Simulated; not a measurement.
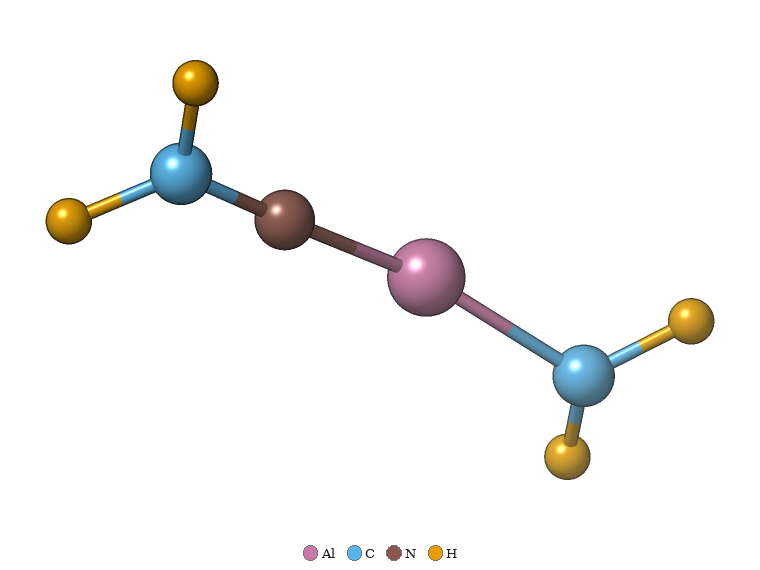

The computed structure is the end point of a PBE0-D4/def2-TZVP optimisation. No frequency run is at hand to confirm it as a minimum. Properties computed with RKS PBE0-D4/def2-TZVPP.

Predict the main results.

The species is C₂H₄AlN.
- HOMO energy (Kohn–Sham orbital): −5.29 eV
- LUMO energy (Kohn–Sham orbital): −1.87 eV
- HOMO–LUMO gap: 3.42 eV
- dispersion correction: −11.4 kJ/mol

Time and hardware: the PBE0-D4/def2-TZVPP run behind this (8 atoms in its input) took 2.1 s on 2 threads of Intel Xeon Platinum 8488C. The host was shared with other jobs. The program was a development build.
